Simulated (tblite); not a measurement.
## CH5F2NZn: molecular dynamics

System: CH5F2NZn.
Method: GFN2-xTB Langevin dynamics, gas phase (tblite 0.8.0).

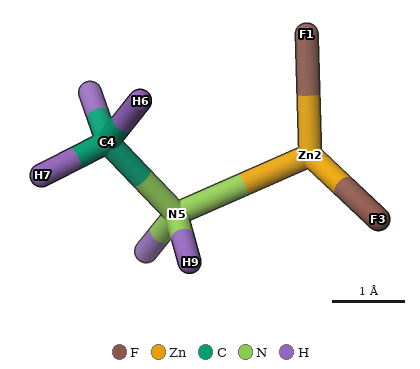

The input geometry (stick view, seen on its broad side; atoms are numbered from 1 in the order of the input). Sticks mark near contacts.

### Summary

- outcome: finished
- mean temperature over the second half: 97 K
- trajectory: 21 frames kept, 1500 fs
- hardware: 1 CPU thread, shared host
- wall time: 7.3 s
- peak memory: 0.43 GiB

### The input
```
{"job": {"kind": "md", "xc": "GFN2-xTB", "basis": "xTB", "temperature": 100.0, "steps": 3000}, "charge": 0, "multiplicity": 1, "parts": [{"atoms": "0-2", "charge": 0, "multiplicity": 1}, {"atoms": "3-9", "charge": 0, "multiplicity": 1}]}
F      0.285468    -1.108353     0.296194
Zn    -0.253130     0.079614    -0.775107
F     -0.909991     1.514655    -0.161777
C      2.579041     0.246329    -1.502894
N      1.277970     0.752378    -1.970863
H      2.640033     0.360557    -0.422207
H      3.407421     0.782225    -1.970898
H      2.657306    -0.813056    -1.736015
H      1.229567     1.756459    -1.795870
H      1.214274     0.626685    -2.978965
```

The first line tells a small driver script what to run in tblite; the rest is the geometry in Å.

Run as:
```bash
OMP_NUM_THREADS=1 python <driver script> task.json out
```

### What the program printed
```
t/fs     T/K      E/eV
    0.0    50.4   -481.48116
   75.0    88.5   -481.45242
  150.0    86.8   -481.40425
  225.0    97.2   -481.36214
  300.0    75.7   -481.29707
  375.0   124.7   -481.33828
  450.0   156.6   -481.34835
  525.0   123.3   -481.33744
  600.0   137.5   -481.33759
  675.0   113.9   -481.36062
  750.0    95.0   -481.36283
  825.0    62.2   -481.35285
  900.0   102.7   -481.34207
  975.0   107.2   -481.36235
 1050.0   109.8   -481.42663
 1125.0    93.8   -481.40551
 1200.0    92.3   -481.43582
 1275.0   117.2   -481.42743
 1350.0    98.7   -481.34449
 1425.0    89.9   -481.37316
 1500.0    93.5   -481.38772
```

### Trajectory as extended XYZ (Å, eV, eV/Å), 20 of the 21 frames kept, from step=0 to step=3000
```
10
Properties=species:S:1:pos:R:3:forces:R:3 step=0 time_fs=0.0 energy=-481.48116 temperature=50.4
F    -1.1273   -1.5281    1.5980    0.0050  -0.0020   0.0000
Zn   -1.6659   -0.3401    0.5267   -0.0040  -0.0010  -0.0040
F    -2.3228    1.0949    1.1401    0.0020  -0.0010   0.0010
C     1.1662   -0.1734   -0.2011   -0.0060   0.0020  -0.0050
N    -0.1348    0.3326   -0.6690    0.0050   0.0010   0.0000
H     1.2272   -0.0592    0.8796   -0.0060   0.0020   0.0060
H     1.9946    0.3625   -0.6691    0.0120   0.0040  -0.0070
H     1.2445   -1.2328   -0.4342   -0.0020  -0.0090   0.0090
H    -0.1832    1.3367   -0.4940    0.0010  -0.0020  -0.0030
H    -0.1985    0.2069   -1.6771   -0.0060   0.0070   0.0040
10
Properties=species:S:1:pos:R:3:forces:R:3 step=150 time_fs=75.0 energy=-481.45242 temperature=88.5
F    -1.1825   -1.4631    1.6777    0.0280  -0.1120   0.1250
Zn   -1.6358   -0.2777    0.5889    0.0750   0.0030  -0.0990
F    -2.4151    1.1304    1.0819   -0.0280   0.0630   0.0220
C     1.3018   -0.1563   -0.1919    0.0460   0.7890   0.2860
N    -0.0292    0.3816   -0.5263   -0.0240   0.3480   0.4970
H     1.4682    0.0304    0.8759    0.0550  -0.2250  -0.2330
H     2.0888    0.3583   -0.7648   -0.1580  -0.1690   0.1040
H     1.3331   -1.2128   -0.3889    0.0000  -0.3360  -0.0180
H    -0.0552    1.3855   -0.2933    0.0380  -0.3730  -0.1460
H    -0.1803    0.3059   -1.5171   -0.0330   0.0120  -0.5370
10
Properties=species:S:1:pos:R:3:forces:R:3 step=300 time_fs=150.0 energy=-481.40425 temperature=86.8
F    -1.0967   -1.3319    1.7995   -0.0400   0.1400  -0.1400
Zn   -1.5218   -0.1962    0.6047    0.4450  -0.6320   0.0340
F    -2.5454    1.0460    0.9289   -0.3250   0.4530   0.0940
C     1.4097    0.0007    0.0656    0.1600   0.6540  -0.5220
N     0.1128    0.4466   -0.4889    0.1610  -0.3090   0.3780
H     1.4669    0.3253    1.0834    0.0620   0.2160   0.5960
H     2.2855    0.3712   -0.4825   -0.2790   0.3530  -0.0670
H     1.5183   -1.0556    0.0584   -0.3700  -0.9920  -0.0250
H     0.0329    1.4536   -0.4003    0.0950   0.2210  -0.0050
H     0.0555    0.2352   -1.4739    0.0910  -0.1050  -0.3450
10
Properties=species:S:1:pos:R:3:forces:R:3 step=450 time_fs=225.0 energy=-481.36214 temperature=97.2
F    -1.0078   -1.3601    1.7203   -0.0700   0.2920  -0.2040
Zn   -1.4261   -0.1242    0.6036   -0.1420  -0.2850   0.1190
F    -2.6964    0.9781    0.8237    0.1250  -0.0630   0.0070
C     1.4146    0.0157    0.1738    0.5410   0.2820  -0.6660
N     0.1908    0.5992   -0.3924    0.1230   0.4460  -0.2860
H     1.3000   -0.2001    1.2019   -0.4050   0.0080   1.2070
H     2.3006    0.6634    0.0808   -0.2840  -0.1170  -0.2850
H     1.5986   -0.9378   -0.2736    0.2280  -0.5190  -0.5430
H     0.2117    1.5804   -0.1260   -0.2630   0.1970   0.0440
H     0.2020    0.6202   -1.4267    0.1460  -0.2400   0.6070
10
Properties=species:S:1:pos:R:3:forces:R:3 step=600 time_fs=300.0 energy=-481.29707 temperature=75.7
F    -0.8416   -1.3800    1.6345   -0.0820  -0.0070   0.0480
Zn   -1.4463   -0.1806    0.6078   -0.4240   0.3060  -0.0260
F    -2.9176    0.7493    0.8508    0.5510  -0.3360  -0.0510
C     1.4529   -0.1894    0.1417   -0.6490   0.8390   0.1500
N     0.2697    0.6437   -0.2289   -0.0690  -0.4250   1.8240
H     1.5919   -0.1575    1.2073   -0.0820  -0.0340   0.5200
H     2.2966    0.3088   -0.3069    0.6430  -0.4800  -0.3470
H     1.2737   -1.2243   -0.1146    0.2360   0.0180  -0.3760
H     0.3582    1.5578    0.2410    0.0180  -0.3370  -0.5660
H     0.2954    0.7295   -1.2121   -0.1430   0.4560  -1.1770
10
Properties=species:S:1:pos:R:3:forces:R:3 step=750 time_fs=375.0 energy=-481.33828 temperature=124.7
F    -1.0644   -1.3766    1.7585    0.1690  -0.3240   0.2810
Zn   -1.4778   -0.2928    0.5835   -0.8520   0.4440   0.0350
F    -2.9794    0.5709    0.8118    0.5280  -0.2280  -0.1460
C     1.3585   -0.2530   -0.0352   -0.2210   0.0910  -0.3180
N     0.1737    0.5927   -0.1313   -0.8690   0.8900  -1.5700
H     1.4504   -0.6016    0.9801    0.2570  -0.0310   0.2720
H     2.2126    0.3077   -0.3878    0.5450  -0.0490   0.1510
H     1.2034   -1.1127   -0.6806    0.0840  -0.1410   0.0120
H     0.2916    1.5153    0.2878    0.2480  -0.1970   0.4360
H     0.0341    0.8626   -1.1373    0.1110  -0.4540   0.8470
10
Properties=species:S:1:pos:R:3:forces:R:3 step=900 time_fs=450.0 energy=-481.34835 temperature=156.6
F    -1.1751   -1.5802    1.7914    0.0880  -0.1840   0.1970
Zn   -1.5263   -0.4095    0.6716   -0.2900   0.3970  -0.2900
F    -2.9295    0.5642    0.6467    0.2200  -0.1540   0.0320
C     1.2940   -0.3124   -0.3489   -0.8560  -0.2300   1.1380
N     0.0822    0.5453   -0.1981    0.8670  -0.4680   1.1880
H     1.3674   -0.8705    0.6108    0.3900   0.3030  -0.7570
H     2.1876    0.2200   -0.6100    0.4460   0.6090   0.3260
H     1.1545   -0.9985   -1.1568   -0.4090  -0.6270  -0.3390
H     0.3044    1.3277    0.4363   -0.0750  -0.3280  -0.2930
H    -0.1351    0.9361   -1.0769   -0.3810   0.6820  -1.2030
10
Properties=species:S:1:pos:R:3:forces:R:3 step=1050 time_fs=525.0 energy=-481.33744 temperature=123.3
F    -1.2152   -1.8422    1.5756   -0.0580   0.0350  -0.0210
Zn   -1.5641   -0.4322    0.7181    0.0660   0.2430   0.0120
F    -2.9714    0.5425    0.7564    0.2460  -0.1910  -0.0050
C     1.2481   -0.2657   -0.6005    0.9900  -0.4850   0.2460
N     0.0597    0.5016   -0.2593   -0.7880  -0.3420  -1.4850
H     1.8605   -0.3982    0.3059   -0.3300  -0.2770  -0.2420
H     1.9007    0.2621   -1.3132   -0.2830  -0.0820  -0.0270
H     0.9661   -1.2391   -1.0130    0.1610   0.1810   0.1540
H     0.3973    1.3290    0.1835   -0.1040   0.8680   0.4120
H    -0.3467    0.7756   -1.1835    0.1000   0.0490   0.9560
10
Properties=species:S:1:pos:R:3:forces:R:3 step=1200 time_fs=600.0 energy=-481.33759 temperature=137.5
F    -1.2012   -1.9366    1.5320    0.0300   0.1000  -0.0530
Zn   -1.4948   -0.4686    0.7553   -0.4550   0.0430   0.1480
F    -2.8608    0.5201    1.0083    0.1850  -0.1400  -0.0160
C     1.1148   -0.4283   -0.4142   -0.0290   0.0470  -0.1680
N    -0.1069    0.4181   -0.3726    0.4200  -0.1640   0.7850
H     1.3696   -0.7826    0.5863   -0.2700  -0.0160  -0.0490
H     1.9629    0.1707   -0.7502    0.0480  -0.1860  -0.3250
H     0.9487   -1.3188   -1.0597    0.1030   0.7440   0.3920
H     0.0910    1.3542   -0.0191    0.3010  -0.1480   0.5550
H    -0.4164    0.6707   -1.2823   -0.3330  -0.2800  -1.2690
10
Properties=species:S:1:pos:R:3:forces:R:3 step=1350 time_fs=675.0 energy=-481.36062 temperature=113.9
F    -1.0417   -2.0518    1.4032   -0.1570   0.4090  -0.1070
Zn   -1.5866   -0.5226    0.8079   -0.0260  -0.3110   0.0610
F    -2.8647    0.4764    1.3326    0.1750  -0.1400  -0.0240
C     1.1014   -0.3736   -0.3916   -0.1950  -0.5470  -0.5090
N    -0.2210    0.3000   -0.4940    0.1980  -0.2280  -0.1280
H     1.3977   -0.4097    0.6579    0.2010   0.2720  -0.2500
H     1.8109    0.1501   -1.0592   -0.0190  -0.2800   0.5820
H     1.0396   -1.4430   -0.7118   -0.1760   0.8720   0.1230
H    -0.0990    1.2673   -0.1609   -0.1440  -0.3460  -0.4890
H    -0.5051    0.2863   -1.4903    0.1430   0.2970   0.7410
10
Properties=species:S:1:pos:R:3:forces:R:3 step=1650 time_fs=825.0 energy=-481.35285 temperature=62.2
F    -1.0714   -2.2587    1.3638   -0.2070   0.5950  -0.1380
Zn   -1.6471   -0.6736    0.8988    0.5100  -0.9510  -0.0850
F    -2.8629    0.2044    1.5694   -0.3600   0.2720   0.2230
C     0.9765   -0.1415   -0.1523    0.6110   0.3870  -0.4680
N    -0.4075    0.0958   -0.5198   -1.1690   0.2140  -0.8980
H     1.2527    0.3993    0.7380   -0.1170   0.0980   0.4870
H     1.6426    0.2382   -0.9446    0.0170  -0.4360   0.0990
H     1.0856   -1.2065    0.0279    0.2590   0.0030  -0.0920
H    -0.6546    1.0918   -0.6379    0.4530  -0.3610   0.1530
H    -0.5492   -0.3149   -1.4642    0.0030   0.1800   0.7200
10
Properties=species:S:1:pos:R:3:forces:R:3 step=1800 time_fs=900.0 energy=-481.34207 temperature=102.7
F    -1.1237   -2.2785    1.3340   -0.0890   0.3590  -0.0770
Zn   -1.6711   -0.7180    0.8879    0.0370  -0.4160  -0.0270
F    -2.8398    0.2343    1.5942   -0.1330   0.0850   0.1380
C     0.8478   -0.0543   -0.1614   -0.1370   0.5250  -1.2950
N    -0.5621    0.1956   -0.5316    0.4400   0.0530   1.5390
H     1.0592    0.3217    0.8117    0.1900   0.4550   0.5940
H     1.5302    0.3537   -0.9294   -0.1430   0.1200   0.4200
H     0.9853   -1.1024   -0.1538    0.2020  -1.1740   0.1430
H    -0.7390    1.1789   -0.6047   -0.0950   0.7910   0.1810
H    -0.7062   -0.1515   -1.4357   -0.2720  -0.8000  -1.6160
10
Properties=species:S:1:pos:R:3:forces:R:3 step=1950 time_fs=975.0 energy=-481.36235 temperature=107.2
F    -1.1474   -2.2981    1.4316    0.0450  -0.0270   0.0160
Zn   -1.7639   -0.8698    0.8077    0.2010  -0.0620  -0.2870
F    -2.5750    0.2767    1.6722   -0.2450   0.2730   0.2960
C     0.8804    0.1546   -0.0503    0.2140  -0.1950  -1.0010
N    -0.5475    0.1645   -0.4953    0.6820   0.6120  -0.6420
H     1.0194    0.6825    0.8959   -0.2170  -0.0530  -0.2880
H     1.5741    0.5561   -0.8378   -0.6950   0.0750   0.6350
H     1.1768   -0.8772    0.0644    0.0580  -0.3470   0.3310
H    -0.7752    1.1649   -0.6059   -0.2750  -0.5130   0.1600
H    -0.6156   -0.2309   -1.4565    0.2320   0.2370   0.7800
10
Properties=species:S:1:pos:R:3:forces:R:3 step=2100 time_fs=1050.0 energy=-481.42663 temperature=109.8
F    -1.0217   -2.2470    1.4835    0.0610  -0.0560   0.0090
Zn   -1.7666   -0.9371    0.7358    0.1270   0.0060  -0.2320
F    -2.3713    0.2845    1.7104   -0.0640   0.1520   0.0980
C     0.8138    0.1689    0.1338   -0.0700  -1.2030  -0.0390
N    -0.4662    0.0809   -0.5714   -0.6870   0.0690   0.1740
H     0.6676    0.4779    1.1547   -0.2910   0.2710   0.3740
H     1.5125    0.8387   -0.3328    0.3590   0.1880  -0.3800
H     1.1890   -0.8612    0.1922    0.3160   0.3230  -0.1020
H    -0.8588    1.0131   -0.6472   -0.1000   0.1760  -0.0650
H    -0.3977   -0.2963   -1.5164    0.3480   0.0760   0.1630
10
Properties=species:S:1:pos:R:3:forces:R:3 step=2250 time_fs=1125.0 energy=-481.40551 temperature=93.8
F    -0.7523   -2.2079    1.3208   -0.0050  -0.1320   0.0820
Zn   -1.7329   -0.9850    0.7086   -0.3190   0.0830   0.2410
F    -2.2782    0.2741    1.7206   -0.0040  -0.1230   0.0150
C     0.6236    0.1882    0.2415   -0.1190   1.3630  -0.2160
N    -0.6081    0.0276   -0.5581    0.0320  -0.2280  -0.3960
H     0.3356    0.7450    1.1596    0.3720  -0.4520  -0.3910
H     1.3220    0.8218   -0.3564   -0.0870  -0.5190   0.5910
H     1.0570   -0.7784    0.4957   -0.0870   0.2030  -0.0690
H    -0.9999    0.9376   -0.8268    0.2520  -0.2440   0.2200
H    -0.3594   -0.4606   -1.4163   -0.0350   0.0490  -0.0770
10
Properties=species:S:1:pos:R:3:forces:R:3 step=2400 time_fs=1200.0 energy=-481.43582 temperature=92.3
F    -0.5442   -2.1255    1.3768   -0.1380   0.1030  -0.0250
Zn   -1.6953   -0.9880    0.8202    0.2370   0.0550  -0.1470
F    -2.3093    0.1758    1.8892    0.0060  -0.0290   0.0200
C     0.5286    0.6558    0.2695   -0.6270   0.8320  -0.3050
N    -0.5738    0.1326   -0.5649    0.1580  -0.1300  -0.7440
H     0.0297    1.1633    1.1098    0.5200  -0.0590  -0.1450
H     1.1482    1.3627   -0.3118   -0.2010  -0.1810   0.3170
H     1.1465   -0.1434    0.6259    0.1650  -0.4200   0.2360
H    -1.0300    0.9316   -1.0267    0.0200  -0.3340   0.3580
H    -0.1803   -0.4263   -1.3387   -0.1390   0.1640   0.4360
10
Properties=species:S:1:pos:R:3:forces:R:3 step=2550 time_fs=1275.0 energy=-481.42743 temperature=117.2
F    -0.5516   -2.0953    1.4530   -0.0750   0.0370  -0.0750
Zn   -1.6794   -0.9486    0.8863    0.1060   0.0200   0.4180
F    -2.3271    0.0769    2.1065    0.0730  -0.1120  -0.2540
C     0.4378    0.9239    0.1649   -0.4400   0.4180  -0.0810
N    -0.6696    0.1974   -0.4903    0.1860   0.1150   0.3720
H     0.0096    1.5639    0.9285   -0.0260  -0.0760   0.3240
H     0.9867    1.5769   -0.5035   -0.0090   0.1040  -0.5270
H     1.1583    0.2585    0.5990    0.0650  -0.5360   0.3150
H    -1.3323    0.8741   -0.8534    0.0540   0.1030  -0.2160
H    -0.3005   -0.3601   -1.2476    0.0670  -0.0730  -0.2760
10
Properties=species:S:1:pos:R:3:forces:R:3 step=2700 time_fs=1350.0 energy=-481.34449 temperature=98.7
F    -0.5094   -2.1355    1.3215   -0.3760   0.3710  -0.0130
Zn   -1.6885   -0.8886    0.9745    0.5240  -0.3740  -0.0390
F    -2.3585    0.1951    2.0814    0.0180  -0.0040   0.0580
C     0.2226    1.1227   -0.0228    0.1650   0.0160   0.2260
N    -0.7764    0.1937   -0.5438   -0.6060  -0.4480  -0.9860
H    -0.1474    1.8494    0.6835   -0.7110  -0.1000   0.3580
H     0.6654    1.7117   -0.7920    0.4680   0.3430  -0.9500
H     1.0020    0.5773    0.4851    0.2160  -0.3670   0.1240
H    -1.5205    0.6828   -1.0628    0.3410   0.1800   0.3810
H    -0.3569   -0.4095   -1.2840   -0.0380   0.3830   0.8440
10
Properties=species:S:1:pos:R:3:forces:R:3 step=2850 time_fs=1425.0 energy=-481.37316 temperature=89.9
F    -0.7891   -2.3044    1.1249   -0.0990   0.1580   0.0540
Zn   -1.7498   -0.9074    0.9358   -0.0920   0.1500   0.2220
F    -2.4646    0.1228    2.1240    0.2180  -0.2870  -0.2410
C     0.0109    1.1996   -0.2701    0.0920  -0.2360  -0.5800
N    -0.9005    0.0863   -0.6402   -0.0370   0.9160   0.1150
H    -0.5399    2.0029    0.1903   -0.1680   0.2850  -0.0330
H     0.6106    1.5504   -1.1437   -0.5780  -0.0910   0.5040
H     0.6953    0.8004    0.4578    0.3570  -0.0580   0.3650
H    -1.5559    0.3893   -1.3543   -0.1740   0.2550  -0.0060
H    -0.2961   -0.5491   -1.1074    0.4800  -1.0930  -0.4000
10
Properties=species:S:1:pos:R:3:forces:R:3 step=3000 time_fs=1500.0 energy=-481.38772 temperature=93.5
F    -1.0659   -2.4569    1.0753    0.0480  -0.0350  -0.0040
Zn   -1.8111   -0.9632    0.8637    0.0400   0.1230  -0.2430
F    -2.4276   -0.0973    2.1767    0.0510   0.0240  -0.0580
C    -0.0206    1.1168   -0.3059   -0.0490   0.2230  -0.2720
N    -0.8707    0.0337   -0.7972   -1.0540  -0.1740  -0.0920
H    -0.6547    1.8111    0.2563    0.2260  -0.0960  -0.0320
H     0.4260    1.6654   -1.1599    0.1320  -0.2670   0.5410
H     0.7086    0.6735    0.3655    0.2820   0.2900  -0.0690
H    -1.5476    0.4695   -1.4415    0.3080  -0.5120   0.1650
H    -0.3602   -0.7046   -1.2915    0.0160   0.4260   0.0650
```

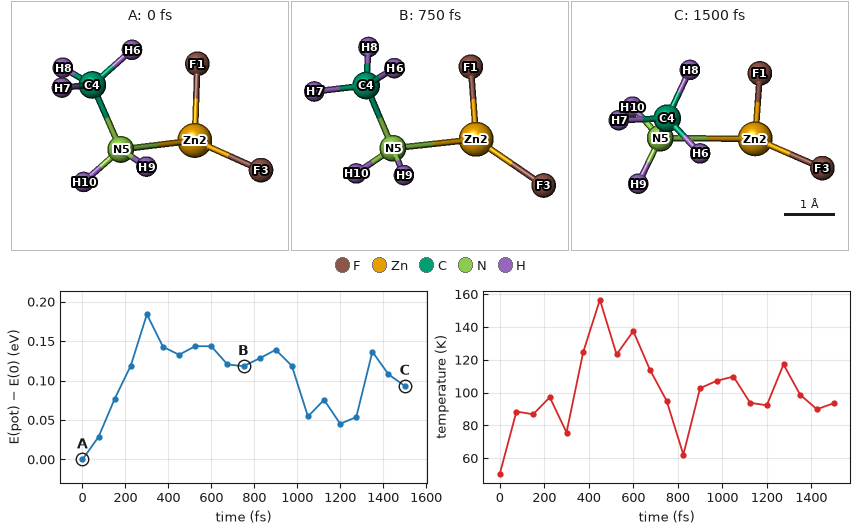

Frames of the molecular dynamics (ball-and-stick, seen at a tilt) above the curves, on which the letters mark them. The trajectory kept here has 21 frames over 1500 fs. The temperature starts at 50 K, ranges from 50 to 157 K and averages 97 K over the second half. The potential energy ends 0.093 eV above its first value. After an unweighted best fit of the last frame on the first, the root-mean-square displacement is 0.88 Å, and F1 has moved furthest (1.71 Å).

Hardware used: one thread of Arm Neoverse V2. The machine was shared with other jobs.
